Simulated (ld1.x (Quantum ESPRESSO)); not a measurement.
**An ultrasoft potential for zirconium, from input to tests**

Task: generate the file, and judge it by its errors in other configurations, its logarithmic derivatives, its ghosts and its cutoff.

The numbers are computed with ld1.x (Quantum ESPRESSO) 7.5 (PBE, scalar-relativistic, spin-unpolarised reference atom).

### Step 1. The design

The settings as typed:

* element: zirconium (Zr, Z = 40)
* type: ultrasoft
* frozen core: [Ar] 3d10
* valence charge: 12
* reference configuration: 4s2 4p6 4d2 5s2 5p0
* partial waves: 4s (bound): rcut 1.90, rcutus 2.50 bohr; 5s (bound): rcut 1.90, rcutus 2.50 bohr; 4p (bound): rcut 2.10, rcutus 2.90 bohr; 5p (bound, empty): rcut 2.10, rcutus 2.90 bohr; 4d (bound): rcut 1.80, rcutus 2.40 bohr; 4d channel at 2.75 Ry: rcut 1.80, rcutus 2.40 bohr
* local potential: all-electron potential smoothed inside 2.30 bohr (lloc = -1)
* core correction: a·sin(br)/r model core inside 1.95 bohr
* augmentation charge: PSQ, inside the norm-conserving radii

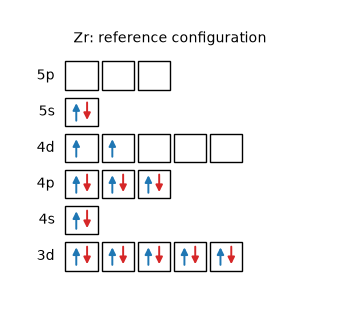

The outer shells as boxes. The arrows follow Hund's rule for the drawing; the calculation itself is spin-unpolarised.

### Step 2. Generating the potential

The input, Zr.in:

```
 &input
   title='Zr', zed=40., rel=1, dft='PBE', iswitch=3,
   config='[Kr] 4d2 5s2 5p0',
   nld=3, rlderiv=3.15, eminld=-6.0, emaxld=5.0, deld=0.02
 /
 &inputp
   pseudotype=3, tm=.true., lloc=-1, rcloc=2.30,
   nlcc=.true., rcore=1.95,
   which_augfun='PSQ', rmatch_augfun_nc=.true.,
   file_pseudopw='Zr.UPF', file_wfcaegen='ae.wfc', file_wfcncgen='nc.wfc', file_beta='beta', file_chi='chi', file_wfcusgen='us.wfc'
 /
6
4S  1  0   2.00   0.00  1.90  2.50  0.0
5S  2  0   2.00   0.00  1.90  2.50  0.0
4P  2  1   6.00   0.00  2.10  2.90  0.0
5P  3  1   0.00   0.00  2.10  2.90  0.0
4D  3  2   2.00   0.00  1.80  2.40  0.0
4D  3  2   0.00   2.75  1.80  2.40  0.0
 &test
   configts(1)='4s2 4p6 4d2 5s2 5p0'
 /
```

Started as:

```sh
$ ld1.x < Zr.in > Zr.out
```

What the program wrote to Zr.out (without the banner and most projector matrices):

```text
     Program LD1 v.7.5
     --------------------------- All-electron run ----------------------------

     Zr
     scalar relativistic calculation

     atomic number is 40.00
     dft =PBE   lsd =0 sic =0 latt =0  beta=0.20 tr2=1.0E-14
     Exchange-correlation= PBE
                           (   1   4   3   4   0   0   0)
     mesh =1225 r(mesh) = 100.59681 a.u. xmin = -7.00 dx = 0.01250
     1 Ry =  13.60569312 eV, c = 137.03599908

     n l     nl                  e(Ry)          e(Ha)          e(eV)
     1 0     1S 1( 2.00)     -1310.1237      -655.0619    -17825.1411
     2 0     2S 1( 2.00)      -181.5303       -90.7651     -2469.8452
     2 1     2P 1( 6.00)      -161.8775       -80.9388     -2202.4559
     3 0     3S 1( 2.00)       -29.7501       -14.8750      -404.7707
     3 1     3P 1( 6.00)       -23.3474       -11.6737      -317.6579
     4 0     4S 1( 2.00)        -4.0060        -2.0030       -54.5045
     4 1     4P 1( 6.00)        -2.3859        -1.1929       -32.4614
     3 2     3D 1(10.00)       -12.8408        -6.4204      -174.7080
     4 2     4D 1( 2.00)        -0.2645        -0.1323        -3.5989
     5 0     5S 1( 2.00)        -0.3263        -0.1631        -4.4392
     5 1     5P 1( 0.00)        -0.1080        -0.0540        -1.4693

     final scf error:  3.8E-15 reached in  25 iterations

     Etot =   -7197.066779 Ry,   -3598.533389 Ha,  -97921.081979 eV

     Ekin =    7400.180090 Ry,    3700.090045 Ha,  100684.579354 eV
     Encl =  -17329.433663 Ry,   -8664.716831 Ha, -235778.956414 eV
     Eh   =    2959.970718 Ry,    1479.985359 Ha,   40272.453242 eV
     Exc  =    -227.783923 Ry,    -113.891962 Ha,   -3099.158161 eV

     normalization and overlap integrals

     s(1S/1S) =  1.000000  <r> =   0.0371  <r2> =    0.0019  r(max) =   0.0241
     s(2S/2S) =  1.000000  <r> =   0.1626  <r2> =    0.0312  r(max) =   0.1368
     s(2P/2P) =  1.000000  <r> =   0.1417  <r2> =    0.0245  r(max) =   0.1093
     s(3S/3S) =  1.000000  <r> =   0.4585  <r2> =    0.2410  r(max) =   0.4060
     s(3P/3P) =  1.000000  <r> =   0.4621  <r2> =    0.2489  r(max) =   0.4010
     s(4S/4S) =  1.000000  <r> =   1.2129  <r2> =    1.6687  r(max) =   1.0764
     s(4P/4P) =  1.000000  <r> =   1.3687  <r2> =    2.1516  r(max) =   1.1748
     s(3D/3D) =  1.000000  <r> =   0.4525  <r2> =    0.2477  r(max) =   0.3495
     s(4D/4D) =  1.000000  <r> =   2.2977  <r2> =    6.6283  r(max) =   1.5859
     s(5S/5S) =  1.000000  <r> =   3.7281  <r2> =   15.8828  r(max) =   3.1538
     s(5P/5P) =  1.000000  <r> =   5.1644  <r2> =   31.0604  r(max) =   4.1521

     ------------------------ End of All-electron run ------------------------

     --------------------- Generating US pseudopotential ---------------------

      Generating local potential from pseudized AE potential:
      Matching radius rcloc =   2.3000

      Local pseudo, rcloc= 2.307 Estimated cut-off energy=     4.67 Ry

      Computing core charge for nlcc:

       r > 1.96 : true rho core
       r < 1.96 : rho core = a sin(br)/r    a=   0.00  b=   1.49

      Integrated core pseudo-charge :   0.01
      Wfc-us  4S rcutus= 2.487  Estimated cut-off energy=     9.38 Ry
      Wfc-us  5S rcutus= 2.487  Estimated cut-off energy=    19.21 Ry
      Wfc-us  4P rcutus= 2.890  Estimated cut-off energy=    10.67 Ry
      Wfc-us  5P rcutus= 2.890  Estimated cut-off energy=     8.22 Ry
      Wfc-us  4D rcutus= 2.426  Estimated cut-off energy=    19.49 Ry
      Wfc-us  4D rcutus= 2.426  Estimated cut-off energy=    17.10 Ry

     Q pseudized with Bessel functions
     Expected ecutrho=     142.6271 due to l1=  2   l2=  2

     ------------------- End of pseudopotential generation -------------------

     [... the all-electron block is printed once more ...]


     Computing logarithmic derivative in   3.13425
     Computing logarithmic derivative in   3.13425
     Computing the partial wave expansion
     R is outside the sphere for l=    0 j= 0.00
     R is outside the sphere for l=    0 j= 0.00
     R is outside the sphere for l=    1 j= 0.00
     R is outside the sphere for l=    1 j= 0.00
     R is outside the sphere for l=    2 j= 0.00
     R is outside the sphere for l=    2 j= 0.00

     ---------------------- Testing the pseudopotential ----------------------

     Zr
     scalar relativistic calculation

     atomic number is 40.00   valence charge is 12.00
     dft =PBE   lsd =0 sic =0 latt =0  beta=0.20 tr2=1.0E-14
     mesh =1225 r(mesh) = 100.59681 xmin = -7.00 dx = 0.01250

     n l     nl             e AE (Ry)        e PS (Ry)    De AE-PS (Ry)
     1 0     4S   1( 2.00)       -4.00601       -4.00598       -0.00003
     2 1     4P   1( 6.00)       -2.38587       -2.38585       -0.00002
     3 2     4D   1( 2.00)       -0.26451       -0.26451       -0.00001
     2 0     5S   1( 2.00)       -0.32628       -0.32627       -0.00000
     3 1     5P   1( 0.00)       -0.10799       -0.10799       -0.00000

     eps = 4.5E-15  iter =  4

     Etot =   -7197.066779 Ry,   -3598.533389 Ha,  -97921.081979 eV
     Etotps =   -95.051237 Ry,     -47.525618 Ha,   -1293.237961 eV

     Ekin =      15.675114 Ry,       7.837557 Ha,     213.270785 eV
     Encl =    -180.252660 Ry,     -90.126330 Ha,   -2452.462381 eV
     Ehrt =      74.924269 Ry,      37.462134 Ha,    1019.396605 eV
     Ecxc =     -11.307865 Ry,      -5.653932 Ha,    -153.851340 eV
     (Ecc =      -0.000950 Ry,      -0.000475 Ha,      -0.012930 eV)
     Epseu=       5.909906 Ry,       2.954953 Ha,      80.408371 eV

     ---------------------- End of pseudopotential test ----------------------
```

Run time: 1.7 s. Hardware: 1 thread of Neoverse-V2, shared host. This counts the later configuration tests of the new file too.

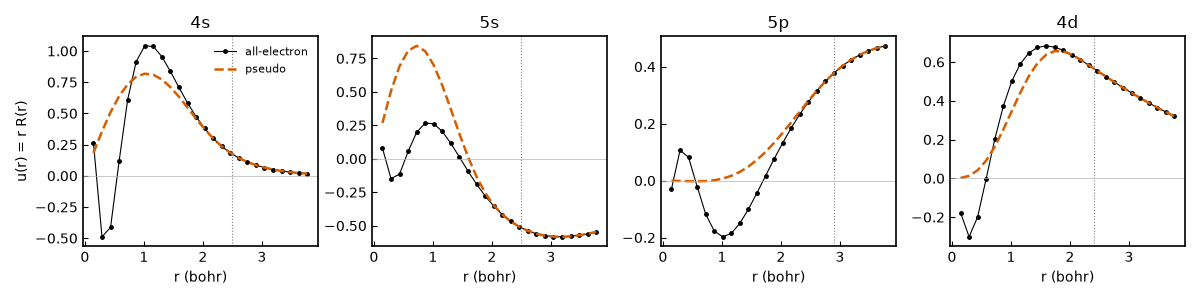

Bound waves of the atom and their pseudo partners (4s, 5s, 5p, 4d), with the matching radii dotted. The curves join 26 sampled radii, too few to resolve the innermost nodes.

### Step 3. Transferability test

The input, Zr.test.in:

```
 &input
   title='Zr', zed=40., rel=1, dft='PBE', iswitch=2,
   config='[Kr] 4d2 5s2 5p0'
 /
 &test
   file_pseudo='Zr.UPF', nconf=8,
   configts(1)='4s2 4p6 4d2 5s2 5p0',
   configts(2)='4s2 4p6 4d2 5s1 5p0',
   configts(3)='4s2 4p6 4d2 5s0 5p0',
   configts(4)='4s2 4p6 4d1 5s0 5p0',
   configts(5)='4s2 4p6 4d3 5s1 5p0',
   configts(6)='4s2 4p6 4d1 5s2 5p0',
   configts(7)='4s2 4p6 4d0 5s0 5p0',
   configts(8)='4s2 4p6 4d2 5s0 5p1'
 /
```

Started as:

```sh
$ ld1.x < Zr.test.in > Zr.test.out
```

Zr.test.out, the pseudopotential blocks, each with the warnings that came before it:

```text
     ---------------------- Testing the pseudopotential ----------------------

     Zr
     scalar relativistic calculation

     atomic number is 40.00   valence charge is 12.00
     dft =PBE   lsd =0 sic =0 latt =0  beta=0.20 tr2=1.0E-14
     mesh =1225 r(mesh) = 100.59681 xmin = -7.00 dx = 0.01250

     n l     nl             e AE (Ry)        e PS (Ry)    De AE-PS (Ry)
     1 0     4S   1( 2.00)       -4.00601       -4.00598       -0.00003
     2 1     4P   1( 6.00)       -2.38587       -2.38585       -0.00002
     3 2     4D   1( 2.00)       -0.26451       -0.26451       -0.00001
     2 0     5S   1( 2.00)       -0.32628       -0.32627       -0.00000
     3 1     5P   1( 0.00)       -0.10799       -0.10799       -0.00000

     eps = 4.5E-15  iter =  4

     Etot =   -7197.066779 Ry,   -3598.533389 Ha,  -97921.081979 eV
     Etotps =   -95.051237 Ry,     -47.525618 Ha,   -1293.237961 eV

     Ekin =      15.675114 Ry,       7.837557 Ha,     213.270785 eV
     Encl =    -180.252660 Ry,     -90.126330 Ha,   -2452.462381 eV
     Ehrt =      74.924269 Ry,      37.462134 Ha,    1019.396605 eV
     Ecxc =     -11.307865 Ry,      -5.653932 Ha,    -153.851340 eV
     (Ecc =      -0.000950 Ry,      -0.000475 Ha,      -0.012930 eV)
     Epseu=       5.909906 Ry,       2.954953 Ha,      80.408371 eV

     ---------------------- End of pseudopotential test ----------------------

     ---------------------- Testing the pseudopotential ----------------------

     Zr
     [...]
     n l     nl             e AE (Ry)        e PS (Ry)    De AE-PS (Ry)
     1 0     4S   1( 2.00)       -4.49658       -4.49875        0.00218
     2 1     4P   1( 6.00)       -2.87681       -2.87808        0.00127
     3 2     4D   1( 2.00)       -0.73368       -0.73320       -0.00048
     2 0     5S   1( 1.00)       -0.73090       -0.73139        0.00049
     3 1     5P   1( 0.00)       -0.46021       -0.46059        0.00038

     eps = 2.0E-15  iter = 17

     Etot =   -7196.542213 Ry,   -3598.271106 Ha,  -97913.944892 eV
     Etotps =   -94.526388 Ry,     -47.263194 Ha,   -1286.097033 eV
     dEtot_ae =       0.524566 Ry
     dEtot_ps =       0.524848 Ry,   Delta E=      -0.000282 Ry

     [...]
     ---------------------- End of pseudopotential test ----------------------

     Warning: n=1, l=0 expected 0 nodes, found 1
     Warning: n=2, l=1 expected 0 nodes, found 1
     ---------------------- Testing the pseudopotential ----------------------

     Zr
     [...]
     n l     nl             e AE (Ry)        e PS (Ry)    De AE-PS (Ry)
     1 0     4S   1( 2.00)       -5.07046       -5.07490        0.00443
     2 1     4P   1( 6.00)       -3.44852       -3.45103        0.00251
     3 2     4D   1( 2.00)       -1.27152       -1.27016       -0.00135
     2 0     5S   1( 0.00)       -1.17881       -1.18011        0.00131
     3 1     5P   1( 0.00)       -0.85757       -0.85930        0.00173

     eps = 3.9E-15  iter = 22

     Etot =   -7195.591120 Ry,   -3597.795560 Ha,  -97901.004620 eV
     Etotps =   -93.574283 Ry,     -46.787142 Ha,   -1273.142979 eV
     dEtot_ae =       1.475659 Ry
     dEtot_ps =       1.476954 Ry,   Delta E=      -0.001295 Ry

     [...]
     ---------------------- End of pseudopotential test ----------------------

     ---------------------- Testing the pseudopotential ----------------------

     Zr
     [...]
     n l     nl             e AE (Ry)        e PS (Ry)    De AE-PS (Ry)
     1 0     4S   1( 2.00)       -5.99378       -5.98926       -0.00452
     2 1     4P   1( 6.00)       -4.34899       -4.34594       -0.00305
     3 2     4D   1( 1.00)       -2.07285       -2.07108       -0.00177
     2 0     5S   1( 0.00)       -1.78561       -1.78487       -0.00075
     3 1     5P   1( 0.00)       -1.39421       -1.40007        0.00586  !

     eps = 4.8E-15  iter = 33

     Etot =   -7193.928092 Ry,   -3596.964046 Ha,  -97878.377969 eV
     Etotps =   -91.912703 Ry,     -45.956351 Ha,   -1250.536029 eV
     dEtot_ae =       3.138687 Ry
     dEtot_ps =       3.138534 Ry,   Delta E=       0.000153 Ry

     [...]
     ---------------------- End of pseudopotential test ----------------------

     ---------------------- Testing the pseudopotential ----------------------

     Zr
     [...]
     n l     nl             e AE (Ry)        e PS (Ry)    De AE-PS (Ry)
     1 0     4S   1( 2.00)       -3.85286       -3.85938        0.00652  !
     2 1     4P   1( 6.00)       -2.24251       -2.24637        0.00386
     3 2     4D   1( 3.00)       -0.17151       -0.17054       -0.00096
     2 0     5S   1( 1.00)       -0.28240       -0.28335        0.00095
     3 1     5P   1( 0.00)       -0.08636       -0.08677        0.00041

     eps = 5.2E-15  iter = 17

     Etot =   -7196.978959 Ry,   -3598.489480 Ha,  -97919.887130 eV
     Etotps =   -94.962220 Ry,     -47.481110 Ha,   -1292.026825 eV
     dEtot_ae =       0.087820 Ry
     dEtot_ps =       0.089017 Ry,   Delta E=      -0.001197 Ry

     [...]
     ---------------------- End of pseudopotential test ----------------------

     ---------------------- Testing the pseudopotential ----------------------

     Zr
     [...]
     n l     nl             e AE (Ry)        e PS (Ry)    De AE-PS (Ry)
     1 0     4S   1( 2.00)       -4.72646       -4.72098       -0.00548  !
     2 1     4P   1( 6.00)       -3.09150       -3.08877       -0.00273
     3 2     4D   1( 1.00)       -0.88850       -0.89026        0.00176
     2 0     5S   1( 2.00)       -0.81192       -0.81130       -0.00062
     3 1     5P   1( 0.00)       -0.51719       -0.51750        0.00031

     eps = 6.2E-15  iter = 16

     Etot =   -7196.503510 Ry,   -3598.251755 Ha,  -97913.418318 eV
     Etotps =   -94.487192 Ry,     -47.243596 Ha,   -1285.563735 eV
     dEtot_ae =       0.563269 Ry
     dEtot_ps =       0.564045 Ry,   Delta E=      -0.000776 Ry

     [...]
     ---------------------- End of pseudopotential test ----------------------

     ---------------------- Testing the pseudopotential ----------------------

     Zr
     [...]
     n l     nl             e AE (Ry)        e PS (Ry)    De AE-PS (Ry)
     1 0     4S   1( 2.00)       -7.02496       -7.00842       -0.01653  !
     2 1     4P   1( 6.00)       -5.35074       -5.33952       -0.01122  !
     3 2     4D   1( 0.00)       -2.97151       -2.96690       -0.00461
     2 0     5S   1( 0.00)       -2.45038       -2.44538       -0.00499
     3 1     5P   1( 0.00)       -1.98837       -2.00962        0.02124  !

     eps = 1.4E-16  iter =  7

     Etot =   -7191.413107 Ry,   -3595.706554 Ha,  -97844.159858 eV
     Etotps =   -89.400576 Ry,     -44.700288 Ha,   -1216.356797 eV
     dEtot_ae =       5.653672 Ry
     dEtot_ps =       5.650661 Ry,   Delta E=       0.003010 Ry

     [...]
     ---------------------- End of pseudopotential test ----------------------

     ---------------------- Testing the pseudopotential ----------------------

     Zr
     [...]
     n l     nl             e AE (Ry)        e PS (Ry)    De AE-PS (Ry)
     1 0     4S   1( 2.00)       -4.58264       -4.58258       -0.00006
     2 1     4P   1( 6.00)       -2.96171       -2.96087       -0.00084
     3 2     4D   1( 2.00)       -0.80483       -0.80325       -0.00157
     2 0     5S   1( 0.00)       -0.77878       -0.77914        0.00036
     3 1     5P   1( 1.00)       -0.50340       -0.50361        0.00022

     eps = 7.5E-15  iter = 13

     Etot =   -7196.269130 Ry,   -3598.134565 Ha,  -97910.229412 eV
     Etotps =   -94.253156 Ry,     -47.126578 Ha,   -1282.379520 eV
     dEtot_ae =       0.797649 Ry
     dEtot_ps =       0.798081 Ry,   Delta E=      -0.000432 Ry

     [...]
     ---------------------- End of pseudopotential test ----------------------
```

The tests as a table, with energies relative to 4s2 4p6 4d2 5s2 5p0. A star marks tests that logged a warning.

```tsv
valence configuration	charge	ΔE all-electron (eV)	error AE − PS (meV)
4s2 4p6 4d2 5s1 5p0	+1	7.137	-3.8
4s2 4p6 4d2 5s0 5p0 *	+2	20.077	-18
4s2 4p6 4d1 5s0 5p0	+3	42.704	+2.1
4s2 4p6 4d3 5s1 5p0	0	1.195	-16
4s2 4p6 4d1 5s2 5p0	+1	7.664	-11
4s2 4p6 4d0 5s0 5p0	+4	76.922	+41
4s2 4p6 4d2 5s0 5p1	+1	10.853	-5.9
```

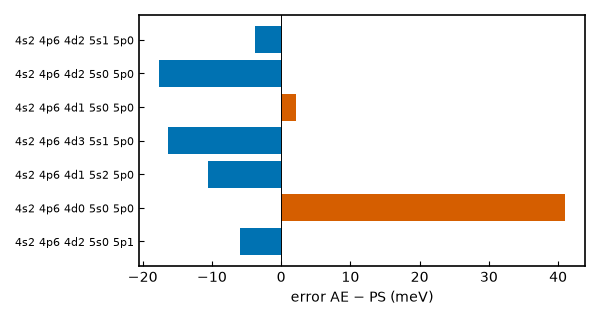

Error of the potential in each test configuration.

### Step 4. Logarithmic derivatives

Taken from the files of the generation run. The phase is arctan(r·u′/u) with u = r·R, unwrapped, with energies in Ry. A pole is an energy at which the radial function vanishes at the test radius. The pseudo phase is shifted by a multiple of π to meet the all-electron one at the reference energy. Levels narrower than the energy grid can be missing from the poles. Left out: s, where the overlap operator is not positive , so their phases aren't trusted. The last column is the largest difference on the grid between −1 and +1 Ry.

| channel | radius (bohr) | reference (Ry) | poles AE | poles PS | window around the reference with phases within 0.05 rad (Ry) | largest difference near zero (rad) |
| --- | --- | --- | --- | --- | --- | --- |
| p | 3.13 | -0.11 | -2.34, 2.36 | -2.34, 1.98 | below 2.0 | 0.029 |
| d | 3.13 | -0.26 | 0.08, 4.17 | 0.08, 4.24 | the whole range | 0.006 |

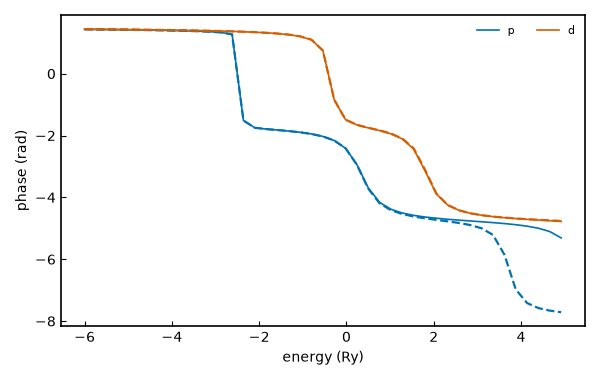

Phases by channel: all-electron solid, pseudo dashed.

### Step 5. Plane-wave convergence, by spherical Bessel functions

This step uses the generator's waves and projectors in a separate script. Basis: spherical Bessel functions vanishing at 20 bohr, q² up to the cutoff; potential fixed at the reference.

No cutoffs are read. The overlap operator is not positive in s (lowest eigenvalue -0.037), so the test is not defined there. The ghost test is not conclusive.

### Step 6. Outcome

```
                                                quantity                             value
                                                 cutoffs                    not determined
                                            bound ghosts                    not determined
                            largest test error (AE − PS)  +41 meV, for 4s2 4p6 4d0 5s0 5p0
largest phase difference near zero energy, channels read                         0.029 rad
         lowest eigenvalue of the overlap (Bessel basis)                        -0.037 (s)
               density cutoff estimated by the generator                            143 Ry
```

The overlap operator is not positive definite in s, so a plane-wave run would break down once the basis is large enough. The worst unpolarised test, 4s2 4p6 4d0 5s0 5p0, is off by 41 meV on 76.9 eV; by total energies transferability rates as fair. That test lies far up in energy; among those under 40 eV, nearer to bonding, the largest error is 18 meV. No cutoffs are read. Ghosts could not be judged. Near zero energy the phases of the channels with partial waves that could be evaluated agree within 0.029 rad.
